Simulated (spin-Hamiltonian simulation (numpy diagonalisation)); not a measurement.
# Angular dependence of the EPR lines of Nb⁴⁺

Each point is a computed resonance of Nb⁴⁺ at 9.5 GHz for one direction of the field in the zx plane. Spin S = 1/2; g⊥ = 1.9575 and g∥ = 1.8884; A(⁹³Nb) = −279, −239 and −683 MHz along x, y and z.

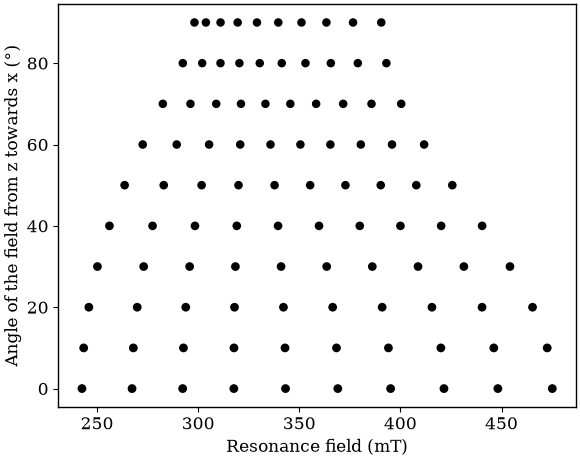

The ⁹³Nb nucleus, with spin 9/2, splits the resonance into ten. With the field along z the lines run from 242.5 to 475.1 mT, so |A| = g μ_B ΔB/h = 683 MHz for a mean step of 25.85 mT. With the field along x the lines run from 298.2 to 390.5 mT, so |A| = g μ_B ΔB/h = 281 MHz for a mean step of 10.26 mT.
